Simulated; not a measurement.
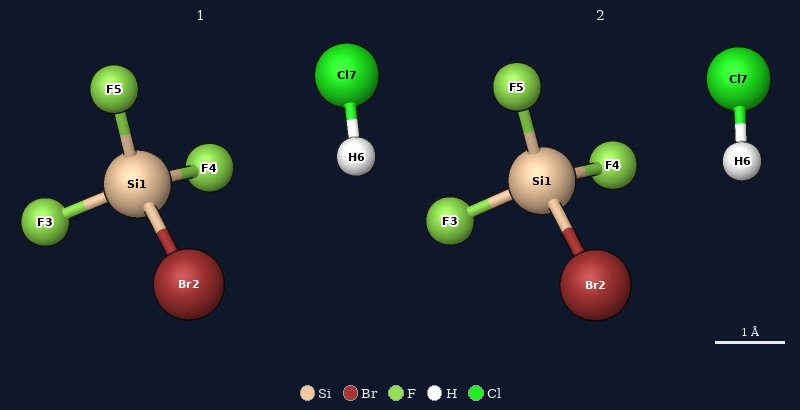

Two geometries of SiHBrClF3, drawn at one scale. One is the start of a relaxation, the other its converged end. The picture is a ball-and-stick view, seen at a tilt.

Level of theory: RKS B3LYP-D4/def2-SVP. Settings: no spin polarisation; force threshold 0.03 eV/Å; at most 50 steps.

Which of the two is the end point?

Structure 1 is the relaxed one. The run was meant to prepare an end point of a later path (reaction) calculation, from a guessed geometry; whether the relaxed structure still is that end point isn't judged here. Over 7 accepted moves (8 points after the start) the energy falls by 1.67 kcal/mol. Largest force component: 1 eV/Å at the start, 0.022 eV/Å at the end. The line search rejected the trial step at point 2 of the run, counted from 0. The atom that moves furthest after the best rigid fit is H6 (0.23 Å). By element the largest moves are H 0.23 Å, Cl 0.16 Å, Br 0.12 Å, Si 0.08 Å, F 0.08 Å. Some distances before and after: Si1–Br2 2.273 → 2.190 Å, H6–Cl7 1.311 → 1.291 Å.

Limits of the set-up: the start holds two separate molecules, 2.8 Å apart at their closest, whose relative position is a soft coordinate.

The B3LYP-D4/def2-SVP relaxation behind this (7 atoms in its input) took 30 s of wall time on 2 threads of Arm Neoverse V2, with a peak memory of 0.3 GiB. The command was `dft run input.yaml --threads 2 --pin off --max-ram 3072MiB --backend cpu --events-out ev --progress --plain --runs-dir out`. The host was shared, and the program was a development build.
